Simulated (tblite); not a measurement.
# Saddle-point search of C$_{5}$H$_{7}$B

C$_{5}$H$_{7}$B, SMILES BC1C=CC=C1, computed with GFN2-xTB saddle search (eigenvector following) and harmonic vibrations, gas phase (tblite 0.8.0).

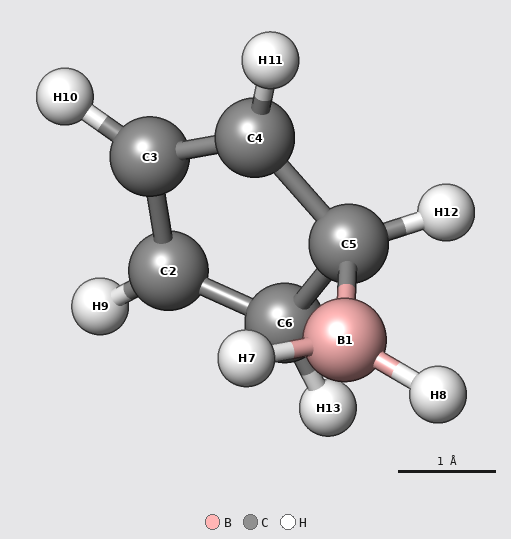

The starting structure (ball-and-stick view, seen at a tilt; atoms are numbered from 1 in the order of the input). Bond lengths as drawn: B–C 1.58 Å, B–H 1.17 Å, C–C 1.35 to 1.50 Å and C–H 1.07 to 1.09 Å.

**Input file**
```
{"job": {"xc": "GFN2-xTB", "basis": "xTB", "kind": "saddle"}, "charge": 0, "multiplicity": 1}
B      1.087246    -0.878873    -1.169957
C     -0.032295     0.817245     1.364706
C     -0.845445     1.349460     0.309237
C     -0.997350     0.412906    -0.648037
C     -0.227669    -0.801016    -0.294111
C      0.330089    -0.444760     1.047808
H      1.630613     0.108921    -1.473592
H      1.529843    -1.915571    -1.479321
H      0.223556     1.349926     2.263980
H     -1.264393     2.340297     0.309012
H     -1.554322     0.505340    -1.563136
H     -0.804941    -1.723540    -0.301439
H      0.925068    -1.120333     1.634850
```

The first line tells a small driver script what to run in tblite; the rest is the geometry in Å.

Command:
```bash
OMP_NUM_THREADS=1 python <driver script> task.json out
```

**What the program printed**
```
step      E/eV     max force
  0    -420.37173   0.2116
  1    -420.37266   0.1189
  2    -420.36781   0.2652
  3    -420.37201   0.0887
  4    -420.37001   0.1008
  5    -420.36807   0.1045
  6    -420.36653   0.0726
  7    -420.36488   0.1119
  8    -420.36535   0.0466
  9    -420.36528   0.0175
 10    -420.36529   0.0046
 11    -420.36529   0.0000
lowest wavenumbers (cm-1): -175.8 123.6 339.4 480.1 550.2 725.8
```

**Trajectory as extended XYZ (Å, eV, eV/Å), 12 frames, from step=0 to step=11**
```
13
Properties=species:S:1:pos:R:3:forces:R:3 step=0 energy=-420.37173
B     1.0872   -0.8789   -1.1700    0.0950   0.0000   0.1140
C    -0.0323    0.8172    1.3647    0.0640  -0.1130  -0.1670
C    -0.8454    1.3495    0.3092   -0.0160  -0.0060   0.0030
C    -0.9973    0.4129   -0.6480   -0.1690   0.0970   0.0440
C    -0.2277   -0.8010   -0.2941    0.0000   0.0000  -0.0050
C     0.3301   -0.4448    1.0478    0.0060   0.0010  -0.0130
H     1.6306    0.1089   -1.4736   -0.0010   0.0080   0.0110
H     1.5298   -1.9156   -1.4793   -0.0020  -0.0070   0.0020
H     0.2236    1.3499    2.2640    0.0020  -0.0100  -0.0090
H    -1.2644    2.3403    0.3090    0.0040   0.0050   0.0030
H    -1.5543    0.5053   -1.5631    0.0150   0.0060   0.0020
H    -0.8049   -1.7235   -0.3014   -0.0020   0.0110   0.0140
H     0.9251   -1.1203    1.6349    0.0030   0.0100   0.0010
13
Properties=species:S:1:pos:R:3:forces:R:3 step=1 energy=-420.37266
B     1.0857   -0.8703   -1.1585    0.1040  -0.0180   0.0180
C    -0.0252    0.8220    1.3536    0.0370  -0.0650  -0.0890
C    -0.8425    1.3464    0.2994   -0.0060  -0.0070  -0.0010
C    -1.0029    0.4003   -0.6477   -0.0880   0.0520   0.0220
C    -0.2326   -0.8121   -0.2835    0.0040   0.0020  -0.0010
C     0.3285   -0.4462    1.0518   -0.0040   0.0010  -0.0040
H     1.6646    0.1230   -1.3806   -0.0410  -0.0720   0.0140
H     1.4848   -1.8978   -1.5620   -0.0170   0.1040   0.0550
H     0.2363    1.3636    2.2461    0.0100  -0.0090  -0.0130
H    -1.2592    2.3382    0.2920    0.0060   0.0020   0.0020
H    -1.5580    0.4853   -1.5643    0.0000   0.0040   0.0040
H    -0.8037   -1.7375   -0.2921   -0.0040   0.0040   0.0010
H     0.9243   -1.1149    1.6458    0.0000   0.0010  -0.0070
13
Properties=species:S:1:pos:R:3:forces:R:3 step=2 energy=-420.36781
B     1.0784   -0.8585   -1.1561    0.1310  -0.0550  -0.0600
C    -0.0210    0.8261    1.3486    0.0250  -0.0480  -0.0480
C    -0.8334    1.3428    0.2883   -0.0030  -0.0110  -0.0040
C    -1.0008    0.3853   -0.6470   -0.0390   0.0280   0.0030
C    -0.2337   -0.8260   -0.2668    0.0170   0.0000   0.0000
C     0.3219   -0.4495    1.0652   -0.0130   0.0130   0.0030
H     1.6802    0.1383   -1.3079   -0.0710  -0.1540   0.0040
H     1.4438   -1.8670   -1.6478   -0.0500   0.2290   0.1240
H     0.2451    1.3785    2.2334    0.0100  -0.0110  -0.0150
H    -1.2432    2.3374    0.2675    0.0040  -0.0050   0.0030
H    -1.5527    0.4616   -1.5662   -0.0060   0.0050   0.0060
H    -0.7978   -1.7551   -0.2799   -0.0040   0.0050  -0.0030
H     0.9133   -1.1138    1.6688   -0.0010   0.0020  -0.0120
13
Properties=species:S:1:pos:R:3:forces:R:3 step=3 energy=-420.37201
B     1.0844   -0.8665   -1.1559    0.0630  -0.0130   0.0090
C    -0.0230    0.8235    1.3502    0.0230  -0.0370  -0.0510
C    -0.8405    1.3450    0.2954   -0.0030  -0.0040  -0.0010
C    -1.0039    0.3951   -0.6473   -0.0510   0.0280   0.0110
C    -0.2331   -0.8165   -0.2780   -0.0010   0.0010  -0.0030
C     0.3266   -0.4472    1.0557   -0.0030   0.0000  -0.0060
H     1.6752    0.1242   -1.3497   -0.0310  -0.0440   0.0080
H     1.4667   -1.8842   -1.5950   -0.0030   0.0710   0.0530
H     0.2402    1.3690    2.2399    0.0120  -0.0070  -0.0120
H    -1.2558    2.3374    0.2845    0.0060   0.0020   0.0010
H    -1.5571    0.4769   -1.5652   -0.0070   0.0040   0.0040
H    -0.8015   -1.7433   -0.2878   -0.0050   0.0010  -0.0040
H     0.9218   -1.1133    1.6533    0.0000  -0.0020  -0.0100
13
Properties=species:S:1:pos:R:3:forces:R:3 step=4 energy=-420.37001
B     1.0799   -0.8594   -1.1548    0.0510  -0.0180  -0.0080
C    -0.0206    0.8256    1.3476    0.0150  -0.0230  -0.0290
C    -0.8349    1.3428    0.2890   -0.0010  -0.0040  -0.0010
C    -1.0022    0.3865   -0.6471   -0.0270   0.0150   0.0030
C    -0.2335   -0.8245   -0.2683    0.0000   0.0000  -0.0040
C     0.3223   -0.4494    1.0638   -0.0040   0.0020  -0.0050
H     1.6832    0.1305   -1.3108   -0.0310  -0.0480   0.0030
H     1.4436   -1.8630   -1.6413   -0.0060   0.0800   0.0610
H     0.2455    1.3772    2.2326    0.0110  -0.0060  -0.0110
H    -1.2463    2.3367    0.2704    0.0040   0.0000   0.0020
H    -1.5540    0.4634   -1.5662   -0.0090   0.0040   0.0040
H    -0.7980   -1.7533   -0.2812   -0.0050   0.0010  -0.0060
H     0.9151   -1.1130    1.6665    0.0000  -0.0020  -0.0110
13
Properties=species:S:1:pos:R:3:forces:R:3 step=5 energy=-420.36807
B     1.0741   -0.8512   -1.1549    0.0410  -0.0210  -0.0150
C    -0.0186    0.8274    1.3457    0.0100  -0.0170  -0.0170
C    -0.8282    1.3402    0.2822    0.0000  -0.0030   0.0000
C    -0.9990    0.3773   -0.6472   -0.0110   0.0070  -0.0020
C    -0.2337   -0.8331   -0.2577    0.0030   0.0000  -0.0050
C     0.3174   -0.4520    1.0730   -0.0040   0.0060  -0.0050
H     1.6883    0.1369   -1.2753   -0.0280  -0.0490  -0.0010
H     1.4207   -1.8383   -1.6861   -0.0100   0.0820   0.0640
H     0.2507    1.3853    2.2259    0.0090  -0.0060  -0.0090
H    -1.2348    2.3360    0.2550    0.0030  -0.0030   0.0030
H    -1.5498    0.4492   -1.5673   -0.0090   0.0040   0.0040
H    -0.7941   -1.7641   -0.2744   -0.0050   0.0020  -0.0050
H     0.9070   -1.1137    1.6810    0.0000  -0.0010  -0.0110
13
Properties=species:S:1:pos:R:3:forces:R:3 step=6 energy=-420.36653
B     1.0681   -0.8438   -1.1564    0.0260  -0.0150  -0.0120
C    -0.0178    0.8292    1.3451    0.0060  -0.0090  -0.0090
C    -0.8222    1.3374    0.2761    0.0000  -0.0020   0.0000
C    -0.9939    0.3690   -0.6480   -0.0050   0.0020  -0.0020
C    -0.2321   -0.8407   -0.2472    0.0030   0.0000  -0.0040
C     0.3129   -0.4537    1.0826   -0.0020   0.0040  -0.0040
H     1.6954    0.1386   -1.2442   -0.0190  -0.0330  -0.0030
H     1.3952   -1.8128   -1.7289   -0.0060   0.0550   0.0470
H     0.2535    1.3928    2.2208    0.0060  -0.0040  -0.0060
H    -1.2259    2.3341    0.2412    0.0010  -0.0020   0.0030
H    -1.5439    0.4361   -1.5688   -0.0070   0.0030   0.0030
H    -0.7896   -1.7732   -0.2673   -0.0030   0.0020  -0.0040
H     0.9003   -1.1130    1.6951    0.0010  -0.0010  -0.0080
13
Properties=species:S:1:pos:R:3:forces:R:3 step=7 energy=-420.36488
B     1.0609   -0.8383   -1.1646    0.0310  -0.0260  -0.0280
C    -0.0209    0.8324    1.3487    0.0030  -0.0070  -0.0060
C    -0.8165    1.3343    0.2703    0.0010  -0.0030   0.0000
C    -0.9830    0.3601   -0.6493    0.0030  -0.0030  -0.0050
C    -0.2245   -0.8482   -0.2333    0.0100  -0.0020  -0.0070
C     0.3081   -0.4529    1.0976   -0.0010   0.0030  -0.0070
H     1.7094    0.1337   -1.2140   -0.0210  -0.0510  -0.0050
H     1.3558   -1.7860   -1.7912   -0.0230   0.0910   0.0610
H     0.2478    1.4025    2.2208    0.0020  -0.0020  -0.0040
H    -1.2201    2.3308    0.2265    0.0010  -0.0030   0.0010
H    -1.5298    0.4212   -1.5725   -0.0030   0.0010   0.0030
H    -0.7811   -1.7811   -0.2549   -0.0020   0.0010  -0.0010
H     0.8938   -1.1085    1.7159   -0.0010   0.0010  -0.0040
13
Properties=species:S:1:pos:R:3:forces:R:3 step=8 energy=-420.36535
B     1.0529   -0.8274   -1.1645    0.0100  -0.0110  -0.0100
C    -0.0190    0.8333    1.3471    0.0010  -0.0050  -0.0020
C    -0.8085    1.3307    0.2631    0.0010  -0.0010   0.0020
C    -0.9773    0.3504   -0.6506    0.0080  -0.0050  -0.0060
C    -0.2243   -0.8572   -0.2223    0.0060   0.0000  -0.0020
C     0.3035   -0.4560    1.1067   -0.0030   0.0070   0.0010
H     1.7127    0.1366   -1.1862   -0.0070  -0.0240  -0.0010
H     1.3300   -1.7530   -1.8263   -0.0130   0.0400   0.0200
H     0.2523    1.4092    2.2146    0.0000  -0.0020  -0.0030
H    -1.2075    2.3286    0.2107    0.0000  -0.0040   0.0010
H    -1.5238    0.4069   -1.5742   -0.0020   0.0000   0.0010
H    -0.7765   -1.7923   -0.2483    0.0000   0.0020   0.0000
H     0.8855   -1.1098    1.7303    0.0000   0.0030  -0.0020
13
Properties=species:S:1:pos:R:3:forces:R:3 step=9 energy=-420.36528
B     1.0544   -0.8265   -1.1586   -0.0030   0.0060   0.0050
C    -0.0160    0.8319    1.3437    0.0000  -0.0020   0.0010
C    -0.8088    1.3311    0.2634   -0.0010   0.0010   0.0010
C    -0.9821    0.3516   -0.6505    0.0010   0.0000  -0.0010
C    -0.2293   -0.8566   -0.2263   -0.0020   0.0010   0.0030
C     0.3041   -0.4578    1.1012   -0.0020   0.0040   0.0030
H     1.7066    0.1411   -1.1888    0.0010   0.0030   0.0020
H     1.3436   -1.7561   -1.8049    0.0040  -0.0130  -0.0110
H     0.2591    1.4067    2.2107    0.0000  -0.0010  -0.0010
H    -1.2064    2.3297    0.2131   -0.0010  -0.0010   0.0000
H    -1.5315    0.4097   -1.5722   -0.0010   0.0000   0.0000
H    -0.7805   -1.7921   -0.2536    0.0010   0.0010   0.0000
H     0.8868   -1.1127    1.7229    0.0010   0.0000  -0.0010
13
Properties=species:S:1:pos:R:3:forces:R:3 step=10 energy=-420.36529
B     1.0556   -0.8289   -1.1596    0.0030  -0.0010  -0.0030
C    -0.0171    0.8322    1.3446    0.0000   0.0010   0.0000
C    -0.8105    1.3315    0.2645    0.0000   0.0000   0.0000
C    -0.9818    0.3531   -0.6506   -0.0010   0.0000   0.0000
C    -0.2282   -0.8551   -0.2272    0.0000   0.0000   0.0000
C     0.3046   -0.4567    1.1009    0.0000  -0.0010   0.0000
H     1.7089    0.1382   -1.1910   -0.0010  -0.0030   0.0000
H     1.3442   -1.7605   -1.8050   -0.0010   0.0040   0.0020
H     0.2572    1.4064    2.2122    0.0000   0.0000   0.0000
H    -1.2098    2.3294    0.2155    0.0000   0.0010   0.0000
H    -1.5312    0.4115   -1.5723    0.0000   0.0000   0.0000
H    -0.7806   -1.7899   -0.2537    0.0000   0.0000   0.0000
H     0.8886   -1.1113    1.7216    0.0000   0.0000   0.0010
13
Properties=species:S:1:pos:R:3:forces:R:3 step=11 energy=-420.36529
B     1.0559   -0.8292   -1.1596    0.0000   0.0000   0.0000
C    -0.0171    0.8322    1.3446    0.0000   0.0000   0.0000
C    -0.8108    1.3317    0.2648    0.0000   0.0000   0.0000
C    -0.9821    0.3534   -0.6505    0.0000   0.0000   0.0000
C    -0.2282   -0.8548   -0.2277    0.0000   0.0000   0.0000
C     0.3048   -0.4566    1.1005    0.0000   0.0000   0.0000
H     1.7088    0.1380   -1.1921    0.0000   0.0000   0.0000
H     1.3452   -1.7615   -1.8034    0.0000   0.0000   0.0000
H     0.2570    1.4061    2.2124    0.0000   0.0000   0.0000
H    -1.2102    2.3296    0.2161    0.0000   0.0000   0.0000
H    -1.5315    0.4120   -1.5722    0.0000   0.0000   0.0000
H    -0.7808   -1.7895   -0.2540    0.0000   0.0000   0.0000
H     0.8889   -1.1114    1.7210    0.0000   0.0000   0.0000
```

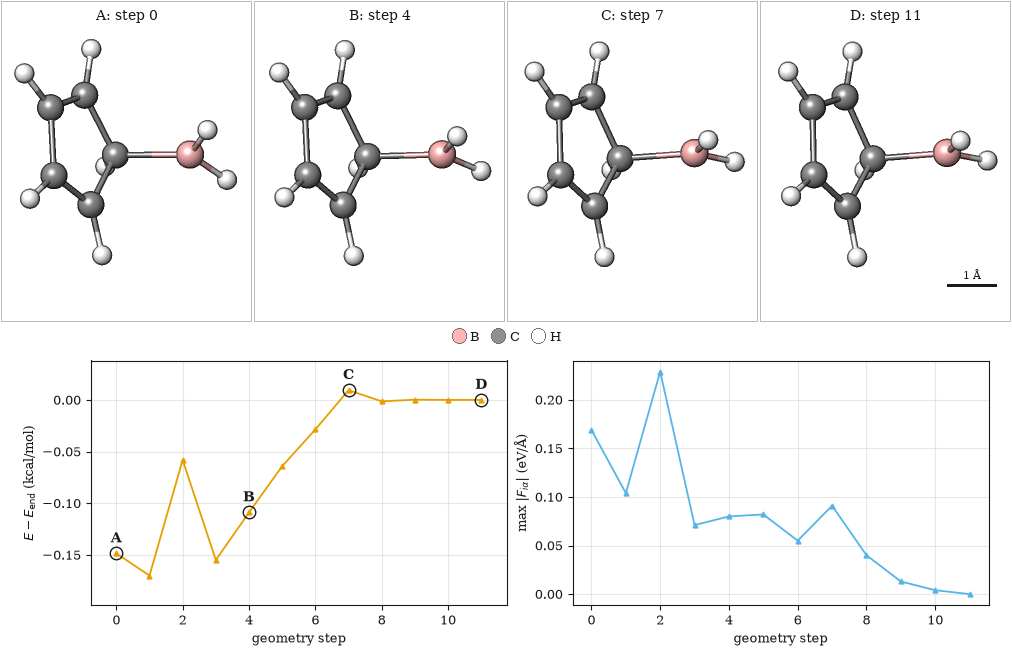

Frames of the saddle-point search (ball-and-stick view, seen at a tilt) above the curves, on which the letters mark them (steps are counted from 0).

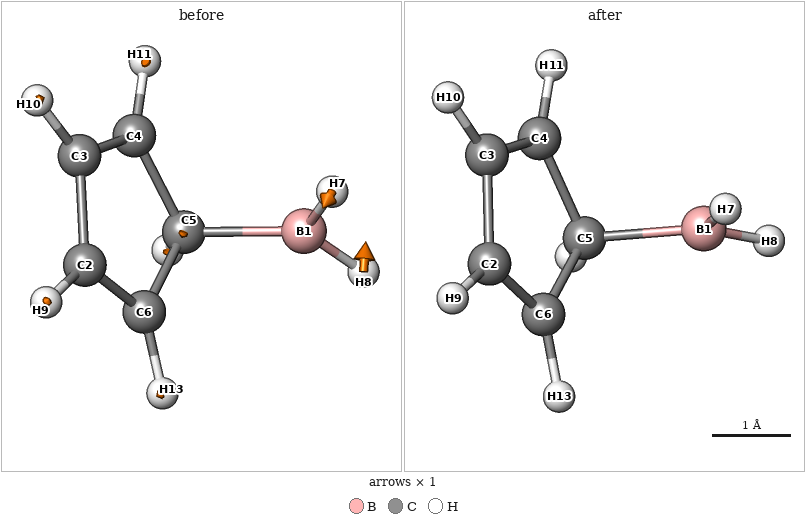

Before (left) and after (right) the saddle-point search, at one scale (ball-and-stick view, seen at a tilt). The orange arrows give the displacements, at true length. The atom that moves furthest after the best rigid fit is H8 (0.40 Å). Largest moves by element: H 0.40 Å, C 0.09 Å, B 0.06 Å. Among the contacts that change: C5–C6 1.496 → 1.486 Å, C4–C5 1.480 → 1.486 Å, B1–C5 1.582 → 1.587 Å, C2–C3 1.435 → 1.430 Å. Among the angles that change: B1–C5–C4 109.9° → 103.3°. After 11 geometry steps the energy has risen by 0.15 kcal/mol. Largest force component: 0.17 eV/Å at the start, under 0.0001 eV/Å at the end. (Atoms are counted from 1 in the order of the input.)

**Results in brief**

```csv
quantity,value
outcome,converged
total energy,−420.3653 eV
point group,Cs
hardware,"1 CPU thread, shared host"
wall time,1.6 s
peak memory,0.19 GiB
```

Hardware: one thread of Arm Neoverse V2. The machine was shared with other jobs.
